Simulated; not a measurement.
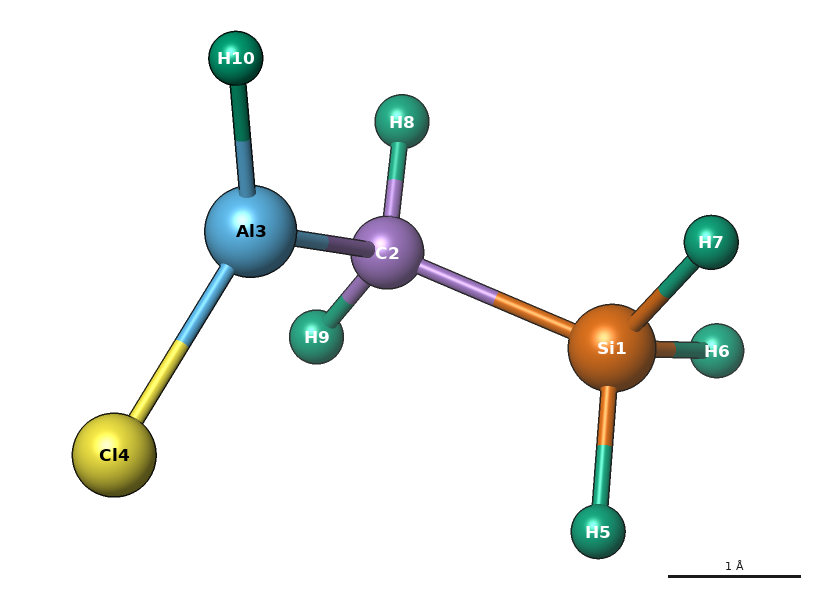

The computed structure is the end point of a PBE0-D4/def2-TZVP optimisation.

What are the angles C2–Si1–H5, C2–Si1–H6, C2–Si1–H7, Si1–C2–Al3, Si1–C2–H8, Si1–C2–H9, Al3–C2–H8, Al3–C2–H9, C2–Al3–Cl4, C2–Al3–H10, Cl4–Al3–H10?

```json
{"angle": "C2–Si1–H5", "degrees": "110.2"}
{"angle": "C2–Si1–H6", "degrees": "112.2"}
{"angle": "C2–Si1–H7", "degrees": "110.0"}
{"angle": "Si1–C2–Al3", "degrees": "114.0"}
{"angle": "Si1–C2–H8", "degrees": "108.3"}
{"angle": "Si1–C2–H9", "degrees": "107.9"}
{"angle": "Al3–C2–H8", "degrees": "109.0"}
{"angle": "Al3–C2–H9", "degrees": "109.2"}
{"angle": "C2–Al3–Cl4", "degrees": "118.0"}
{"angle": "C2–Al3–H10", "degrees": "124.7"}
{"angle": "Cl4–Al3–H10", "degrees": "117.3"}
```

Timing: the PBE0-D4/def2-TZVP relaxation behind this (10 atoms in its input) took 1.9 min of wall time on 2 threads of Intel Xeon Platinum 8259CL. The host was shared with other jobs. The program was a development build.
